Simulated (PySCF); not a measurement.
Input

```
{"job": {"kind": "inter", "xc": "wB97M-D3(BJ)", "basis": "def2-SVPD", "pairs": false}, "charge": 0, "multiplicity": 1, "parts": [{"atoms": "0-4", "charge": 0, "multiplicity": 1}, {"atoms": "5-13", "charge": 0, "multiplicity": 1}]}
F     -1.491993    -0.495892    -0.286960
C     -0.245401    -0.179782     0.088842
F      0.563217    -0.361584    -0.953527
F     -0.229091     1.114516     0.414558
H      0.055167    -0.799902     0.947444
C     -1.776949    -0.599394     3.421707
S     -0.667203    -1.997045     3.144756
C     -1.803193    -3.109918     2.288908
H     -1.197580     0.185843     3.923650
H     -2.618498    -0.887442     4.066741
H     -2.164243    -0.202166     2.472459
H     -1.244862    -4.021763     2.041529
H     -2.178017    -2.657949     1.359674
H     -2.650309    -3.378427     2.935645
```

Command:

```sh
OMP_NUM_THREADS=1 python cluster_run.py task.json out
```

Geometry: PBE0-D3(BJ)/def2-SVPD.

Method: wB97M-D3(BJ)/def2-SVPD, SCF density, gas phase (PySCF 2.14.0).

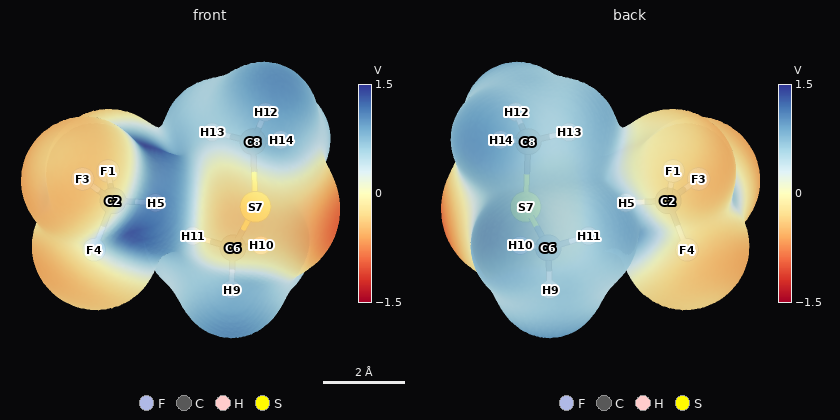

CHF3···C2H6S (SMILES FC(F)F.CSC). The electrostatic potential painted on the density surface at 0.002 e/bohr³, seen from the front and from behind; the colour scale runs from red (negative) to blue (positive).

**Describe the electrostatic potential map.**

The most negative region (about −0.9 V) lies over S7, the most positive (about +1.3 V) over C2.

Run time: a run of the PySCF calculation behind this (14 atoms in its input) took 85 s (wall time) on one thread of Arm Neoverse V2, with a peak memory of 0.83 GiB. The host was shared with other jobs, which can slow a run.
